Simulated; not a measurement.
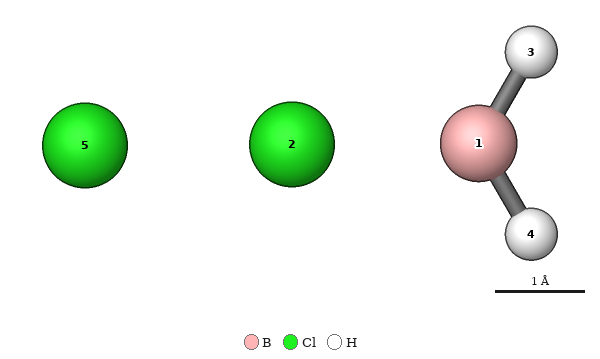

The starting structure (ball-and-stick view, seen on its broad side; atoms are numbered from 1 in the order of the input).

## Geometry relaxation of BH2Cl2

The run: geometry relaxation of BH2Cl2, multiplicity 2. Method and program: UKS PBE/def2-SVP.

The input holds or restrains some coordinates. It belongs to a series of runs on one base structure; here: pulled along the bonds that form and break, towards end A. Figures and captions count atoms from 1; the log counts them from 0 in places.

**Input file**
```yaml
crystal:
  periodic: [false, false, false]
  atoms:
    - { symbol: B, position_ang: [0.0, 0.0, 0.0] }
    - { symbol: Cl, position_ang: [0.0, 0.0, 2.11] }
    - { symbol: H, position_ang: [1.0305, 0.0, -0.595] }
    - { symbol: H, position_ang: [-1.0305, 0.0, -0.595] }
    - { symbol: Cl, position_ang: [0.0, 0.0, 4.45] }
magnetization:
  spin_polarized: true
  initial_magnetization: 1
basis:
  gaussian: { orbitals: def2-SVP }
hamiltonian:
  xc: pbe
relax:
  f_tol: 0.15
  max_steps: 25
  restrain:
    - { distance: [1, 4], at: 3.24, k: 30.0 }
    - { distance: [0, 1], at: 1.86, k: 30.0 }
```

Command:
```bash
dft run input.yaml --threads 1 --pin off --max-ram 2048MiB --backend cpu --events-out ev --progress --plain --runs-dir out
```

**Output**
```
The last accepted step is kept in [file] (removed where the run ends without a failure and the disk answers)
Engine: dft, aarch64-unknown-linux-gnu
Functional definition: PBE
  parameter kappa = 0.804
  parameter beta = 0.06672455060314922
  exchange = pbe_x(kappa = kappa, mu = beta*pi^2/3)
  correlation = pbe_c(beta = beta)
660 factors; their error is unknown
mean field evaluation 1: about -25730.6662 eV, gradient 1.1e1 eV
mean field evaluation 2: about -25730.1384 eV, gradient 1.4e1 eV
mean field evaluation 4: about -25731.5925 eV, gradient 8.6e-1 eV
mean field evaluation 8: about -25731.5682 eV, gradient 1.3e-2 eV
mean field evaluation 16: about -25731.5682 eV, gradient 2.5e-5 eV
mean field evaluation 32: about -25730.9776 eV, gradient 5.9e-1 eV
mean field -25731.56819609 eV, -945.6176897229 hartree, gradient 2.5e-5 eV, S^2 0.752928; 9 other end points of the search recorded, 0 dependent functions left out
the calculation of the forces begins
reference -25731.56822458 eV, -945.6176907700 hartree; 21, 20 occupied and 39, 40 virtual orbitals, 660 factors
relax step   1: F+E_penalty+E_count = -25731.56819609 eV  Δ(F+E_penalty+E_count) = +0.000e0 eV  max|allowed force component| = 4.194e0 eV/Å  E_restraint = 13.08750000 eV  max|allowed force component, restraints' pulls added| = 3.869e1 eV/Å  Δτ_max = 0.0000 Å  (164 SCF iters, accepted)
  distance Cl 1 - Cl 4 = 2.3400 Å
  distance B 0 - Cl 1 = 2.1100 Å
these checks for a lower state are left out or cut short: starts, cluster_reference, orbital_swaps, neighbouring_geometries, increment
660 factors; their error is unknown
mean field evaluation 64: about -25732.4355 eV, gradient 1.1e-2 eV
mean field -25732.40449233 eV, -945.6484230431 hartree, gradient 7.2e-6 eV, S^2 0.751457; 0 other end points of the search recorded, 0 dependent functions left out
the calculation of the forces begins
reference -25732.40452084 eV, -945.6484240906 hartree; 21, 20 occupied and 39, 40 virtual orbitals, 660 factors
relax step   2: F+E_penalty+E_count = -25732.40449233 eV  Δ(F+E_penalty+E_count) = -8.363e-1 eV  max|allowed force component| = 2.613e0 eV/Å  E_restraint = 4.26578522 eV  max|allowed force component, restraints' pulls added| = 1.993e1 eV/Å  Δτ_max = 0.1950 Å  (43 SCF iters, accepted)
  distance Cl 1 - Cl 4 = 2.7087 Å
  distance B 0 - Cl 1 = 1.9060 Å
these checks for a lower state are left out or cut short: starts, cluster_reference, orbital_swaps, neighbouring_geometries, increment
660 factors; their error is unknown
mean field -25732.65664257 eV, -945.6576893933 hartree, gradient 3.1e-6 eV, S^2 0.751462; 0 other end points of the search recorded, 0 dependent functions left out
the calculation of the forces begins
reference -25732.65667168 eV, -945.6576904630 hartree; 21, 20 occupied and 39, 40 virtual orbitals, 660 factors
relax step   3: F+E_penalty+E_count = -25732.65664257 eV  Δ(F+E_penalty+E_count) = -2.522e-1 eV  max|allowed force component| = 5.295e-1 eV/Å  E_restraint = 0.57517598 eV  max|allowed force component, restraints' pulls added| = 5.239e0 eV/Å  Δτ_max = 0.1949 Å  (50 SCF iters, accepted)
  distance Cl 1 - Cl 4 = 3.0648 Å
  distance B 0 - Cl 1 = 1.7726 Å
these checks for a lower state are left out or cut short: starts, cluster_reference, orbital_swaps, neighbouring_geometries, increment
660 factors; their error is unknown
mean field evaluation 96: about -25732.1795 eV, gradient 1.1e-5 eV
mean field -25732.17946574 eV, -945.6401534681 hartree, gradient 3.9e-6 eV, S^2 0.751449; 0 other end points of the search recorded, 0 dependent functions left out
the calculation of the forces begins
reference -25732.17949581 eV, -945.6401545734 hartree; 21, 20 occupied and 39, 40 virtual orbitals, 660 factors
relax step   4: F+E_penalty+E_count = -25732.17946574 eV  Δ(F+E_penalty+E_count) = +4.772e-1 eV  max|allowed force component| = 2.954e0 eV/Å  E_restraint = 0.00044162 eV  max|allowed force component, restraints' pulls added| = 3.114e0 eV/Å  Δτ_max = 0.1940 Å  (48 SCF iters, accepted)
  distance Cl 1 - Cl 4 = 3.2392 Å
  distance B 0 - Cl 1 = 1.8654 Å
these checks for a lower state are left out or cut short: starts, cluster_reference, orbital_swaps, neighbouring_geometries, increment
660 factors; their error is unknown
mean field -25732.61302307 eV, -945.6560864063 hartree, gradient 7.5e-6 eV, S^2 0.751492; 0 other end points of the search recorded, 0 dependent functions left out
the calculation of the forces begins
reference -25732.61305265 eV, -945.6560874932 hartree; 21, 20 occupied and 39, 40 virtual orbitals, 660 factors
relax step   5: F+E_penalty+E_count = -25732.61302307 eV  Δ(F+E_penalty+E_count) = -4.336e-1 eV  max|allowed force component| = 1.283e0 eV/Å  E_restraint = 0.02280709 eV  max|allowed force component, restraints' pulls added| = 2.178e-1 eV/Å  Δτ_max = 0.2000 Å  (47 SCF iters, accepted)
  distance Cl 1 - Cl 4 = 3.2367 Å
  distance B 0 - Cl 1 = 1.8211 Å
these checks for a lower state are left out or cut short: starts, cluster_reference, orbital_swaps, neighbouring_geometries, increment
660 factors; their error is unknown
mean field -25732.61775815 eV, -945.6562604172 hartree, gradient 8.0e-7 eV, S^2 0.751492; 0 other end points of the search recorded, 0 dependent functions left out
the calculation of the forces begins
reference -25732.61778774 eV, -945.6562615047 hartree; 21, 20 occupied and 39, 40 virtual orbitals, 660 factors
relax step   6: F+E_penalty+E_count = -25732.61775815 eV  Δ(F+E_penalty+E_count) = -4.735e-3 eV  max|allowed force component| = 1.283e0 eV/Å  E_restraint = 0.02697775 eV  max|allowed force component, restraints' pulls added| = 2.854e-2 eV/Å  Δτ_max = 0.0051 Å  (43 SCF iters, accepted)
  distance Cl 1 - Cl 4 = 3.2380 Å
  distance B 0 - Cl 1 = 1.8176 Å
660 factors; their error is unknown
mean field evaluation 128: about -25732.6361 eV, gradient 1.4e0 eV
mean field evaluation 160: about -25732.5675 eV, gradient 7.6e-2 eV
mean field evaluation 192: about -25732.6163 eV, gradient 1.7e-2 eV
mean field evaluation 224: about -25731.6755 eV, gradient 9.1e0 eV
```

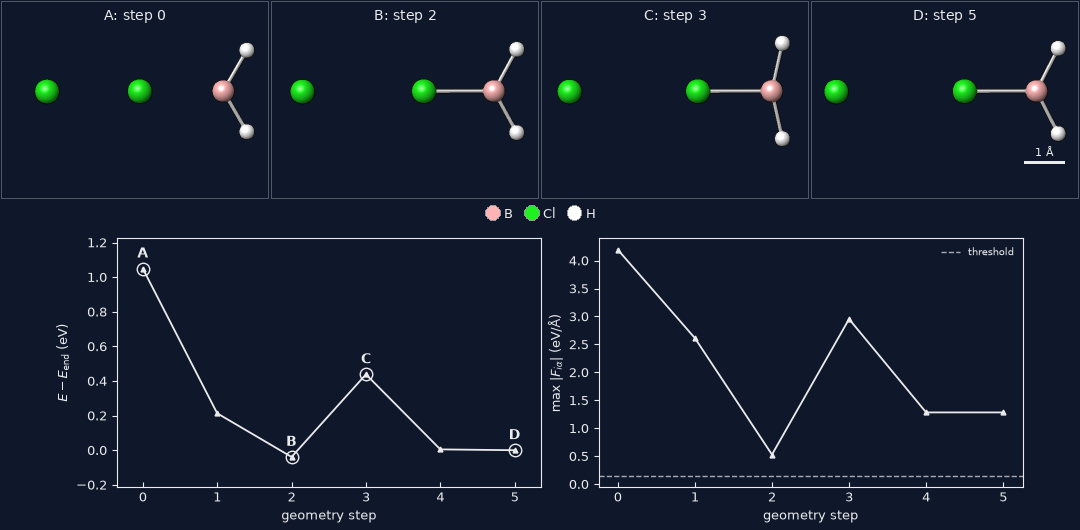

Frames of the restrained relaxation (ball-and-stick view, seen at a tilt) above the curves, on which the letters mark them (the first geometry is step 0 here and step 1 in the log).

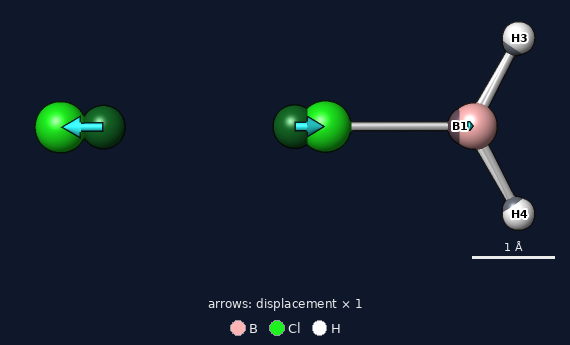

Start (faint) and end (solid) with the displacements as teal arrows, at true length (ball-and-stick view, seen at a tilt). The two geometries are laid on each other by the best rigid fit. The largest move after the best rigid fit is that of Cl5, 0.52 Å. Largest moves by element: Cl 0.52 Å, B 0.08 Å, H 0.06 Å. Distances before and after: B1–Cl2 2.110 → 1.818 Å, B1–H3 1.190 → 1.208 Å. Among the angles that change: H3–B1–H4 120.0° → 126.4°. After 5 geometry steps the energy has fallen by 1.050 eV. Largest force component: 4.2 eV/Å at the start, 1.3 eV/Å at the end. (Atoms are counted from 1 in the order of the input.)

```
mean field -25732.61775815 eV, -945.6562604172 hartree, gradient 8.0e-7 eV, S^2 0.751492; 12 other end points of the search recorded, 0 dependent functions left out
the calculation of the forces begins
reference -25732.61778774 eV, -945.6562615047 hartree; 21, 20 occupied and 39, 40 virtual orbitals, 660 factors
Total energy: -25732.61778774 eV, -945.6562615047 hartree
Atom 0 at    -0.000000    -0.000000    -0.082909 Å, force    -0.000000     0.000000     1.283271 eV/Å
Atom 1 at     0.000000    -0.000000     1.734727 Å, force     0.000000    -0.000000    -1.208450 eV/Å
Atom 2 at     1.078311     0.000000    -0.627297 Å, force     0.028538    -0.000000    -0.007695 eV/Å
Atom 3 at    -1.078311     0.000000    -0.627297 Å, force    -0.028538    -0.000000    -0.007695 eV/Å
Atom 4 at    -0.000000     0.000000     4.972776 Å, force     0.000000     0.000000    -0.059432 eV/Å
Dipole moment:     0.000000    -0.000000    -0.228064 e Å
```

**Trajectory as extended XYZ (Å, eV, eV/Å), 6 frames, from step=1 to step=6**
```
5
Properties=species:S:1:pos:R:3:forces:R:3 step=1 energy=-25731.56820
B     0.0000    0.0000    0.0000    0.0000   0.0000   2.1801
Cl    0.0000    0.0000    2.1100    0.0000   0.0000  -4.1935
H     1.0305    0.0000   -0.5950    0.7411   0.0000   0.3400
H    -1.0305    0.0000   -0.5950   -0.7411   0.0000   0.3400
Cl    0.0000    0.0000    4.4500    0.0000   0.0000   1.3336
5
Properties=species:S:1:pos:R:3:forces:R:3 step=2 energy=-25732.40449
B     0.0000    0.0000    0.0090    0.0000   0.0000   1.8684
Cl    0.0000    0.0000    1.9150    0.0000   0.0000  -2.6132
H     1.0374    0.0000   -0.5889    0.4870   0.0000   0.2482
H    -1.0374    0.0000   -0.5889   -0.4870   0.0000   0.2482
Cl    0.0000    0.0000    4.6237    0.0000   0.0000   0.2483
5
Properties=species:S:1:pos:R:3:forces:R:3 step=3 energy=-25732.65664
B     0.0000    0.0000   -0.0188    0.0000   0.0000   0.5295
Cl    0.0000    0.0000    1.7538    0.0000   0.0000  -0.4599
H     1.0521    0.0000   -0.5918    0.3335   0.0000  -0.0260
H    -1.0521    0.0000   -0.5918   -0.3335   0.0000  -0.0260
Cl    0.0000    0.0000    4.8186    0.0000   0.0000  -0.0175
5
Properties=species:S:1:pos:R:3:forces:R:3 step=4 energy=-25732.17947
B     0.0000    0.0000   -0.2127    0.0000   0.0000   2.9536
Cl    0.0000    0.0000    1.6526    0.0000   0.0000  -0.9528
H     1.2078    0.0000   -0.4808   -0.9678   0.0000  -0.9427
H    -1.2078    0.0000   -0.4808    0.9678   0.0000  -0.9427
Cl    0.0000    0.0000    4.8918    0.0000   0.0000  -0.1153
5
Properties=species:S:1:pos:R:3:forces:R:3 step=5 energy=-25732.61302
B     0.0000    0.0000   -0.0815    0.0000   0.0000   1.2676
Cl    0.0000    0.0000    1.7396    0.0000   0.0000  -1.2835
H     1.0771    0.0000   -0.6322    0.0071   0.0000   0.0376
H    -1.0771    0.0000   -0.6322   -0.0071   0.0000   0.0376
Cl    0.0000    0.0000    4.9763    0.0000   0.0000  -0.0592
5
Properties=species:S:1:pos:R:3:forces:R:3 step=6 energy=-25732.61776
B     0.0000    0.0000   -0.0829    0.0000   0.0000   1.2833
Cl    0.0000    0.0000    1.7347    0.0000   0.0000  -1.2085
H     1.0783    0.0000   -0.6273    0.0285   0.0000  -0.0077
H    -1.0783    0.0000   -0.6273   -0.0285   0.0000  -0.0077
Cl    0.0000    0.0000    4.9728    0.0000   0.0000  -0.0594
```

**Summary**

```tsv
quantity	value
outcome	converged under the restraints of the input
total energy	−25732.6178 eV
mean-field energy	−25732.6178 eV
⟨S²⟩	0.751
largest force (length of the vector) at the end, held atoms and coordinates included	1.283 eV/Å
hardware	1 thread of Arm Neoverse V1, 24 GiB of memory available, shared host
wall time	38 s
peak memory	0.13 GiB
```
